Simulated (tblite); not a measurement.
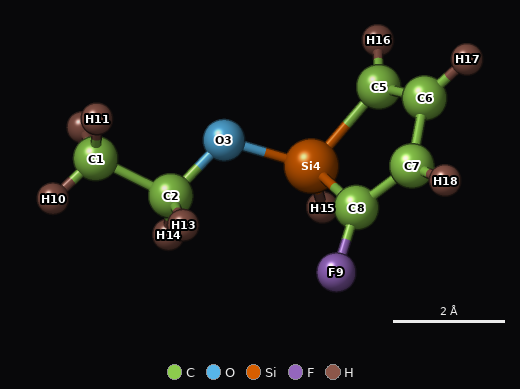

**Figure 1.** The input geometry (ball-and-stick view, seen at a tilt; atoms are numbered from 1 in the order of the input).

## Geometry relaxation of C6H9FOSi

- system: C6H9FOSi
- method: GFN2-xTB geometry optimisation, gas phase (tblite 0.8.0)

It belongs to a series of runs on one base structure; here: constitutional isomer.

## Log
```
step      E/eV     max force
  0    -760.15959    1.726
  1    -760.25137    0.878
  2    -760.27989    0.426
  3    -760.29665    0.366
  4    -760.30916    0.332
  5    -760.32015    0.275
  6    -760.32727    0.169
  7    -760.33066    0.124
  8    -760.33267    0.105
  9    -760.33394    0.090
 10    -760.33477    0.071
 11    -760.33536    0.071
 12    -760.33607    0.083
 13    -760.33690    0.068
 14    -760.33771    0.062
 15    -760.33847    0.075
 16    -760.33929    0.085
 17    -760.34020    0.076
 18    -760.34100    0.065
 19    -760.34163    0.067
 20    -760.34223    0.080
 21    -760.34307    0.092
 22    -760.34427    0.092
 23    -760.34561    0.091
 24    -760.34678    0.084
 25    -760.34777    0.090
 26    -760.34894    0.094
 27    -760.35053    0.108
 28    -760.35236    0.115
 29    -760.35381    0.078
 30    -760.35461    0.048
 31    -760.35501    0.047
 32    -760.35533    0.043
 33    -760.35569    0.041
 34    -760.35604    0.039
 35    -760.35637    0.043
 36    -760.35671    0.049
 37    -760.35714    0.053
 38    -760.35764    0.056
 39    -760.35813    0.052
 40    -760.35851    0.046
 41    -760.35880    0.044
 42    -760.35910    0.053
 43    -760.35943    0.057
 44    -760.35975    0.051
 45    -760.36005    0.043
 46    -760.36035    0.045
 47    -760.36062    0.048
 48    -760.36082    0.032
 49    -760.36093    0.027
 50    -760.36102    0.022
 51    -760.36111    0.022
 52    -760.36121    0.023
 53    -760.36130    0.018
 54    -760.36135    0.013
 55    -760.36138    0.013
 56    -760.36140    0.014
 57    -760.36143    0.011
 58    -760.36146    0.011
 59    -760.36149    0.012
 60    -760.36153    0.016
 61    -760.36159    0.024
 62    -760.36169    0.029
 63    -760.36182    0.026
 64    -760.36192    0.021
 65    -760.36199    0.019
 66    -760.36204    0.018
 67    -760.36211    0.021
 68    -760.36217    0.021
 69    -760.36222    0.017
 70    -760.36225    0.017
 71    -760.36228    0.017
 72    -760.36233    0.019
 73    -760.36239    0.025
 74    -760.36246    0.021
 75    -760.36252    0.018
 76    -760.36258    0.021
 77    -760.36266    0.024
 78    -760.36274    0.025
 79    -760.36280    0.017
 80    -760.36284    0.012
 81    -760.36288    0.012
 82    -760.36293    0.025
 83    -760.36298    0.027
 84    -760.36302    0.020
 85    -760.36306    0.015
 86    -760.36309    0.016
 87    -760.36314    0.018
 88    -760.36318    0.019
 89    -760.36321    0.011
 90    -760.36323    0.010
 91    -760.36325    0.010
 92    -760.36327    0.009
```

## Trajectory as extended XYZ (Å, eV, eV/Å), 12 of the 93 frames kept, from step=0 to step=92
```
18
Properties=species:S:1:pos:R:3:forces:R:3 step=0 energy=-760.15959
C     3.1835    0.4077    0.2043   -0.2800   0.4000   0.3570
C     1.9313   -0.3185   -0.2874    0.7580  -0.0680   0.9120
O     0.8875   -0.0629    0.6399   -1.0760  -0.7700  -0.7070
Si   -0.5998   -0.7612    0.3567    0.9150  -0.0350   1.4630
C    -1.9932    0.0320    1.3619   -0.0190   0.3700  -0.3180
C    -2.9075    0.6006    0.5372    0.9270  -0.5520   0.7960
C    -2.6190    0.4778   -0.8866    0.2890  -0.2330  -0.0720
C    -1.4827   -0.1865   -1.1673   -0.6880   0.4370  -0.5440
F    -1.0469   -0.4113   -2.4226   -0.1220   0.0860  -0.2970
H     4.0140    0.2360   -0.4648    0.1090  -0.0550  -0.1130
H     2.9832    1.4857    0.2640    0.0660  -0.3050  -0.0810
H     3.4487    0.0750    1.2127   -0.0700  -0.0300  -0.2570
H     1.6699    0.0353   -1.2715   -0.2080   0.0630  -0.4000
H     2.1520   -1.3995   -0.3241   -0.2300   0.2210  -0.0730
H    -0.5668   -2.2338    0.5311    0.0600   0.3120  -0.1760
H    -2.0013    0.0148    2.4447   -0.4190   0.2020  -0.3040
H    -3.7834    1.1269    0.8931    0.0310  -0.0890  -0.1650
H    -3.2781    0.8882   -1.6328   -0.0450   0.0460  -0.0180
18
Properties=species:S:1:pos:R:3:forces:R:3 step=8 energy=-760.33267
C     3.1783    0.4223    0.2228    0.0130  -0.0200  -0.0190
C     1.9493   -0.3187   -0.2739    0.0030   0.0030  -0.0240
O     0.8596   -0.1039    0.5987    0.0420   0.0040  -0.0140
Si   -0.5962   -0.7754    0.3961   -0.0130  -0.0330   0.0780
C    -1.9472    0.0733    1.3853    0.0030  -0.0510  -0.0450
C    -2.8575    0.5814    0.5457    0.0060   0.0010   0.0820
C    -2.6065    0.4663   -0.8831   -0.0550   0.0390   0.0520
C    -1.4907   -0.1998   -1.1826    0.0270  -0.0420  -0.0240
F    -1.0840   -0.3876   -2.4570    0.0100  -0.0330  -0.0860
H     4.0050    0.2374   -0.4588    0.0040   0.0180   0.0190
H     2.9858    1.4916    0.2631   -0.0190  -0.0360   0.0320
H     3.4534    0.0730    1.2149   -0.0300   0.0330  -0.0040
H     1.6747    0.0285   -1.2769    0.0430  -0.0150   0.0260
H     2.1481   -1.3949   -0.3307    0.0430   0.0170  -0.0090
H    -0.5585   -2.2355    0.5045   -0.0220  -0.0070  -0.0460
H    -2.0857    0.0682    2.4527    0.0240   0.0880  -0.0510
H    -3.7537    1.0847    0.8728   -0.0820   0.0150   0.0240
H    -3.2831    0.8954   -1.6054    0.0060   0.0170   0.0090
18
Properties=species:S:1:pos:R:3:forces:R:3 step=17 energy=-760.34020
C     3.1797    0.4261    0.2317   -0.0270  -0.0220  -0.0110
C     1.9636   -0.3267   -0.2800   -0.0160  -0.0080  -0.0310
O     0.8639   -0.1245    0.5846    0.0420  -0.0060  -0.0200
Si   -0.5995   -0.7838    0.3917   -0.0150  -0.0210   0.0200
C    -1.9450    0.0772    1.3836    0.0730   0.0220  -0.0020
C    -2.8648    0.5778    0.5507    0.0310   0.0240   0.0490
C    -2.6156    0.4631   -0.8776   -0.0230   0.0040   0.0160
C    -1.5031   -0.2077   -1.1824   -0.0180  -0.0170  -0.0180
F    -1.1094   -0.4035   -2.4602    0.0190  -0.0090  -0.0660
H     4.0168    0.2541   -0.4415   -0.0190   0.0280   0.0460
H     2.9681    1.4910    0.2763    0.0060  -0.0050   0.0140
H     3.4426    0.0783    1.2271    0.0010   0.0160   0.0000
H     1.6974    0.0227   -1.2851    0.0210  -0.0300   0.0450
H     2.1785   -1.4002   -0.3387    0.0020   0.0260  -0.0020
H    -0.5746   -2.2471    0.4700   -0.0180   0.0160   0.0040
H    -2.0610    0.1244    2.4522    0.0110  -0.0340  -0.0170
H    -3.7647    1.0745    0.8826   -0.0150   0.0250   0.0060
H    -3.2815    0.9106   -1.5966   -0.0550  -0.0090  -0.0310
18
Properties=species:S:1:pos:R:3:forces:R:3 step=25 energy=-760.34777
C     3.1730    0.4354    0.2574   -0.0200  -0.0060   0.0010
C     1.9888   -0.3453   -0.2885   -0.0070  -0.0050  -0.0310
O     0.8706   -0.1676    0.5531    0.0360   0.0270  -0.0040
Si   -0.6056   -0.7904    0.3600    0.0140  -0.0160   0.0070
C    -1.9047    0.1162    1.3717    0.0220  -0.0870   0.0010
C    -2.8515    0.5992    0.5582    0.0160  -0.0560   0.0320
C    -2.6393    0.4600   -0.8765   -0.0220   0.0030   0.0230
C    -1.5386   -0.2235   -1.1996    0.0220   0.0690  -0.0030
F    -1.1576   -0.4269   -2.4808   -0.0550  -0.0090  -0.0420
H     4.0347    0.2982   -0.3914   -0.0240  -0.0010   0.0220
H     2.9311    1.4933    0.3088   -0.0140   0.0080  -0.0070
H     3.4188    0.0901    1.2579    0.0040  -0.0150   0.0030
H     1.7355   -0.0012   -1.2972    0.0210   0.0160   0.0040
H     2.2276   -1.4130   -0.3506    0.0100  -0.0020   0.0370
H    -0.6214   -2.2537    0.4368   -0.0090   0.0070   0.0250
H    -1.9915    0.1539    2.4435   -0.0210   0.0280  -0.0240
H    -3.7529    1.0833    0.9088    0.0500   0.0500  -0.0260
H    -3.3256    0.8984   -1.5831   -0.0210  -0.0100  -0.0190
18
Properties=species:S:1:pos:R:3:forces:R:3 step=33 energy=-760.35569
C     3.1617    0.4468    0.2903    0.0130   0.0100   0.0130
C     2.0205   -0.3637   -0.2971   -0.0130  -0.0080  -0.0130
O     0.8793   -0.2046    0.5124   -0.0130   0.0240   0.0030
Si   -0.6046   -0.8003    0.3117   -0.0230  -0.0130   0.0210
C    -1.8658    0.1201    1.3566    0.0080  -0.0090  -0.0070
C    -2.8274    0.6110    0.5664   -0.0030  -0.0040   0.0190
C    -2.6666    0.4502   -0.8717   -0.0070   0.0130   0.0200
C    -1.5649   -0.2158   -1.2271   -0.0280  -0.0170   0.0010
F    -1.2522   -0.4503   -2.5222   -0.0020  -0.0010  -0.0130
H     4.0484    0.3481   -0.3285    0.0110  -0.0090  -0.0190
H     2.8789    1.4937    0.3442   -0.0010   0.0340   0.0010
H     3.3863    0.0977    1.2936    0.0090  -0.0090   0.0320
H     1.7932   -0.0254   -1.3132    0.0030   0.0080  -0.0200
H     2.2861   -1.4250   -0.3453   -0.0010  -0.0290   0.0210
H    -0.6758   -2.2600    0.4126    0.0320  -0.0060  -0.0250
H    -1.9171    0.1921    2.4291   -0.0010  -0.0080  -0.0230
H    -3.7023    1.1266    0.9363    0.0100   0.0290  -0.0070
H    -3.3865    0.8653   -1.5599    0.0060  -0.0060  -0.0030
18
Properties=species:S:1:pos:R:3:forces:R:3 step=42 energy=-760.35910
C     3.1585    0.4531    0.3076   -0.0010  -0.0020   0.0020
C     2.0292   -0.3664   -0.2940   -0.0310  -0.0030  -0.0090
O     0.8665   -0.1952    0.4818   -0.0100   0.0180   0.0230
Si   -0.6091   -0.8153    0.2893   -0.0270  -0.0020   0.0130
C    -1.8559    0.1131    1.3487    0.0190  -0.0130  -0.0040
C    -2.8184    0.6233    0.5717    0.0190   0.0000   0.0160
C    -2.6845    0.4457   -0.8666    0.0010   0.0120   0.0090
C    -1.5949   -0.2326   -1.2348    0.0040   0.0180  -0.0190
F    -1.3042   -0.4633   -2.5353    0.0040  -0.0440  -0.0290
H     4.0500    0.3604   -0.3057    0.0110  -0.0060  -0.0040
H     2.8692    1.4986    0.3605   -0.0110   0.0220  -0.0140
H     3.3789    0.1068    1.3131   -0.0010  -0.0180   0.0210
H     1.8270   -0.0420   -1.3206    0.0110  -0.0040  -0.0040
H     2.2948   -1.4293   -0.3180    0.0000  -0.0020   0.0070
H    -0.6517   -2.2784    0.3722    0.0170   0.0280  -0.0050
H    -1.8862    0.1947    2.4212    0.0010  -0.0020  -0.0180
H    -3.6675    1.1767    0.9481    0.0000  -0.0230   0.0090
H    -3.4103    0.8564   -1.5507   -0.0060   0.0210   0.0070
18
Properties=species:S:1:pos:R:3:forces:R:3 step=50 energy=-760.36102
C     3.1539    0.4561    0.3183    0.0020  -0.0070  -0.0070
C     2.0289   -0.3656   -0.2886   -0.0100  -0.0040  -0.0080
O     0.8565   -0.1777    0.4672    0.0000   0.0120   0.0050
Si   -0.6100   -0.8181    0.2710   -0.0070   0.0020   0.0100
C    -1.8454    0.1076    1.3426    0.0090  -0.0010  -0.0030
C    -2.8069    0.6306    0.5734    0.0090   0.0020   0.0070
C    -2.6889    0.4525   -0.8673   -0.0070  -0.0100   0.0140
C    -1.6103   -0.2381   -1.2463   -0.0040   0.0010   0.0040
F    -1.3383   -0.4963   -2.5462   -0.0200   0.0090  -0.0020
H     4.0485    0.3607   -0.2904    0.0140   0.0000   0.0030
H     2.8629    1.5020    0.3638    0.0020  -0.0020   0.0000
H     3.3692    0.1103    1.3257   -0.0100   0.0100   0.0060
H     1.8446   -0.0549   -1.3228    0.0040   0.0000  -0.0020
H     2.2895   -1.4300   -0.2938    0.0000  -0.0030   0.0020
H    -0.6239   -2.2810    0.3436   -0.0030   0.0110   0.0020
H    -1.8660    0.1914    2.4150    0.0030  -0.0090  -0.0110
H    -3.6479    1.1884    0.9612   -0.0020  -0.0110  -0.0130
H    -3.4251    0.8683   -1.5379    0.0200   0.0010  -0.0080
18
Properties=species:S:1:pos:R:3:forces:R:3 step=59 energy=-760.36149
C     3.1537    0.4563    0.3209   -0.0030  -0.0030  -0.0040
C     2.0299   -0.3652   -0.2888   -0.0010  -0.0070  -0.0070
O     0.8550   -0.1684    0.4608    0.0000  -0.0030  -0.0120
Si   -0.6082   -0.8171    0.2658   -0.0100   0.0030   0.0010
C    -1.8400    0.1080    1.3410   -0.0030  -0.0070   0.0000
C    -2.8042    0.6312    0.5755    0.0030   0.0000   0.0020
C    -2.6900    0.4531   -0.8651   -0.0030   0.0010   0.0050
C    -1.6156   -0.2414   -1.2485   -0.0060   0.0020  -0.0030
F    -1.3578   -0.5000   -2.5513    0.0090   0.0020   0.0000
H     4.0534    0.3577   -0.2801    0.0010  -0.0020   0.0040
H     2.8621    1.5023    0.3603    0.0110   0.0030  -0.0020
H     3.3602    0.1151    1.3318   -0.0070   0.0080   0.0020
H     1.8520   -0.0608   -1.3260    0.0040   0.0080   0.0030
H     2.2862   -1.4305   -0.2871    0.0050  -0.0080   0.0060
H    -0.6190   -2.2797    0.3392    0.0020   0.0080   0.0040
H    -1.8571    0.1867    2.4136   -0.0020   0.0020  -0.0060
H    -3.6466    1.1865    0.9636    0.0040  -0.0050   0.0010
H    -3.4225    0.8725   -1.5372   -0.0020  -0.0010   0.0040
18
Properties=species:S:1:pos:R:3:forces:R:3 step=67 energy=-760.36211
C     3.1543    0.4558    0.3241    0.0040   0.0030   0.0010
C     2.0345   -0.3653   -0.2942    0.0090   0.0030  -0.0010
O     0.8499   -0.1545    0.4354    0.0140   0.0030   0.0090
Si   -0.6089   -0.8160    0.2567   -0.0050   0.0170   0.0110
C    -1.8376    0.1043    1.3394   -0.0090   0.0070   0.0020
C    -2.8063    0.6274    0.5795   -0.0040  -0.0050  -0.0020
C    -2.6963    0.4553   -0.8625   -0.0070  -0.0020   0.0080
C    -1.6261   -0.2429   -1.2513   -0.0090   0.0110  -0.0090
F    -1.3693   -0.4940   -2.5558    0.0020  -0.0010   0.0010
H     4.0657    0.3364   -0.2551    0.0000  -0.0090   0.0010
H     2.8765    1.5062    0.3383   -0.0030   0.0020  -0.0060
H     3.3353    0.1326    1.3456   -0.0060  -0.0020   0.0020
H     1.8745   -0.0679   -1.3365    0.0000  -0.0060   0.0010
H     2.2854   -1.4320   -0.2773    0.0000   0.0020  -0.0030
H    -0.6099   -2.2766    0.3469    0.0000  -0.0080  -0.0100
H    -1.8523    0.1800    2.4123    0.0010  -0.0040  -0.0060
H    -3.6501    1.1763    0.9743    0.0120  -0.0020  -0.0110
H    -3.4282    0.8814   -1.5314    0.0010  -0.0080   0.0110
18
Properties=species:S:1:pos:R:3:forces:R:3 step=75 energy=-760.36252
C     3.1549    0.4568    0.3289    0.0120  -0.0050   0.0060
C     2.0424   -0.3674   -0.2977    0.0040   0.0030   0.0030
O     0.8519   -0.1466    0.4185   -0.0030  -0.0030   0.0050
Si   -0.6071   -0.8094    0.2476   -0.0010  -0.0010  -0.0090
C    -1.8333    0.1049    1.3377    0.0020   0.0020   0.0030
C    -2.8075    0.6252    0.5834    0.0000   0.0010   0.0020
C    -2.7059    0.4533   -0.8585   -0.0060   0.0020  -0.0010
C    -1.6360   -0.2408   -1.2547    0.0010   0.0140  -0.0050
F    -1.3862   -0.4917   -2.5604   -0.0020   0.0000  -0.0010
H     4.0789    0.3171   -0.2246    0.0050   0.0050  -0.0150
H     2.8851    1.5095    0.3181    0.0090  -0.0100  -0.0040
H     3.3090    0.1487    1.3594   -0.0060   0.0080   0.0150
H     1.8956   -0.0790   -1.3442   -0.0090   0.0020  -0.0020
H     2.2917   -1.4343   -0.2698   -0.0080   0.0010   0.0060
H    -0.6050   -2.2705    0.3330    0.0000  -0.0090  -0.0040
H    -1.8421    0.1776    2.4106    0.0000   0.0060   0.0060
H    -3.6496    1.1746    0.9801    0.0010  -0.0060   0.0090
H    -3.4454    0.8782   -1.5191    0.0000  -0.0110  -0.0130
18
Properties=species:S:1:pos:R:3:forces:R:3 step=84 energy=-760.36302
C     3.1605    0.4542    0.3297    0.0010   0.0000   0.0060
C     2.0457   -0.3678   -0.2959    0.0030   0.0060   0.0040
O     0.8536   -0.1352    0.4142   -0.0070  -0.0020   0.0040
Si   -0.6045   -0.8002    0.2418    0.0030   0.0000  -0.0200
C    -1.8329    0.1044    1.3375    0.0040  -0.0040  -0.0020
C    -2.8124    0.6204    0.5869    0.0010   0.0020   0.0030
C    -2.7151    0.4515   -0.8560   -0.0020  -0.0050   0.0030
C    -1.6384   -0.2296   -1.2567   -0.0040  -0.0040  -0.0010
F    -1.3937   -0.4801   -2.5635    0.0020   0.0050   0.0020
H     4.0925    0.2869   -0.2026    0.0010  -0.0070  -0.0060
H     2.9099    1.5107    0.2875   -0.0030  -0.0030  -0.0050
H     3.2871    0.1713    1.3711    0.0110  -0.0030   0.0090
H     1.9045   -0.0861   -1.3448   -0.0060   0.0020  -0.0070
H     2.2867   -1.4364   -0.2599    0.0030   0.0060   0.0100
H    -0.5961   -2.2627    0.3140   -0.0040   0.0040   0.0020
H    -1.8399    0.1762    2.4106    0.0050   0.0040   0.0000
H    -3.6549    1.1635    0.9911   -0.0080  -0.0020  -0.0090
H    -3.4613    0.8654   -1.5165    0.0010   0.0000   0.0080
18
Properties=species:S:1:pos:R:3:forces:R:3 step=92 energy=-760.36327
C     3.1641    0.4535    0.3319    0.0020   0.0020   0.0010
C     2.0473   -0.3672   -0.2916    0.0040   0.0000   0.0040
O     0.8531   -0.1307    0.4133   -0.0060   0.0020   0.0030
Si   -0.6040   -0.7960    0.2346    0.0030   0.0010  -0.0080
C    -1.8301    0.1048    1.3351   -0.0010   0.0000   0.0010
C    -2.8150    0.6159    0.5885   -0.0020   0.0010  -0.0010
C    -2.7222    0.4476   -0.8547    0.0000   0.0010  -0.0030
C    -1.6427   -0.2260   -1.2606    0.0030   0.0020   0.0010
F    -1.3996   -0.4708   -2.5688   -0.0030   0.0010   0.0050
H     4.0969    0.2704   -0.1940    0.0020   0.0030  -0.0030
H     2.9225    1.5113    0.2741    0.0020  -0.0010   0.0030
H     3.2841    0.1823    1.3775    0.0000  -0.0010  -0.0030
H     1.9085   -0.0895   -1.3420    0.0030  -0.0030  -0.0080
H     2.2867   -1.4357   -0.2493    0.0000  -0.0060   0.0020
H    -0.5966   -2.2586    0.3039    0.0000   0.0010   0.0010
H    -1.8306    0.1794    2.4079   -0.0010  -0.0010   0.0030
H    -3.6588    1.1559    0.9943   -0.0050  -0.0010  -0.0020
H    -3.4724    0.8597   -1.5115   -0.0020  -0.0010   0.0020
```

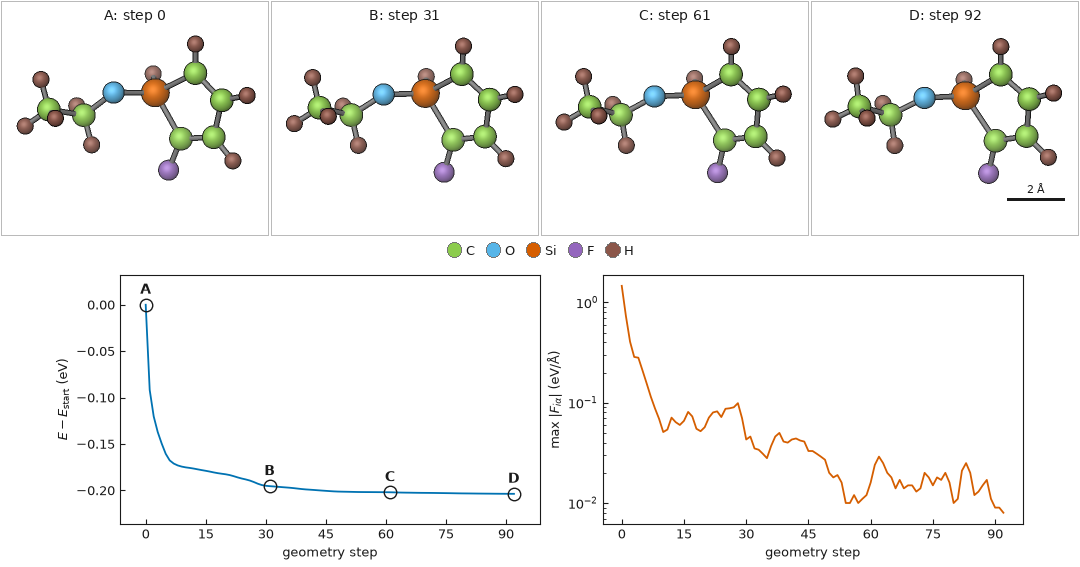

**Figure 2.** Frames of the relaxation (ball-and-stick view, seen at a tilt) above the curves, on which the letters mark them (steps are counted from 0).

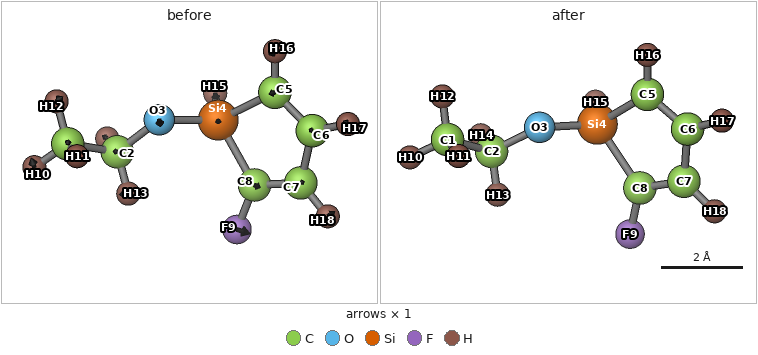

**Figure 3.** Before (left) and after (right) the relaxation, at one scale (ball-and-stick view, seen at a tilt). The black arrows give the displacements, at true length. The largest move after the best rigid fit is that of F9, 0.39 Å. By element the largest moves are F 0.39 Å, H 0.29 Å, O 0.24 Å, C 0.19 Å, Si 0.13 Å. Among the contacts that change: O3–Si4 1.667 → 1.612 Å, Si4–C8 1.853 → 1.908 Å, Si4–H15 1.483 → 1.464 Å, C5–C6 1.356 → 1.337 Å. Among the angles that change: C2–O3–Si4 118.0° → 130.0°, Si4–C5–H16 122.0° → 128.2°, C6–C5–H16 127.6° → 122.0°. After 92 geometry steps the energy has fallen by 0.204 eV. The largest force component goes from 1.5 to 0.008 eV/Å. (Atoms are counted from 1 in the order of the input.)

The run was set up as follows.

## The input
```
{"job": {"kind": "relax", "xc": "GFN2-xTB", "basis": "xTB"}, "charge": 0, "multiplicity": 1}
C      3.183500     0.407700     0.204300
C      1.931300    -0.318500    -0.287400
O      0.887500    -0.062900     0.639900
Si    -0.599800    -0.761200     0.356700
C     -1.993200     0.032000     1.361900
C     -2.907500     0.600600     0.537200
C     -2.619000     0.477800    -0.886600
C     -1.482700    -0.186500    -1.167300
F     -1.046900    -0.411300    -2.422600
H      4.014000     0.236000    -0.464800
H      2.983200     1.485700     0.264000
H      3.448700     0.075000     1.212700
H      1.669900     0.035300    -1.271500
H      2.152000    -1.399500    -0.324100
H     -0.566800    -2.233800     0.531100
H     -2.001300     0.014800     2.444700
H     -3.783400     1.126900     0.893100
H     -3.278100     0.888200    -1.632800
```

The first line tells a small driver script what to run in tblite; the rest is the geometry in Å.

Launch command:
```bash
OMP_NUM_THREADS=1 python <driver script> task.json out
```

## Results in brief

- outcome: converged
- total energy: −760.3633 eV
- hardware: 1 CPU thread, shared host
- wall time: 0.59 s
- peak memory: 0.18 GiB

Hardware: one thread of Arm Neoverse V2. The machine was shared with other jobs.
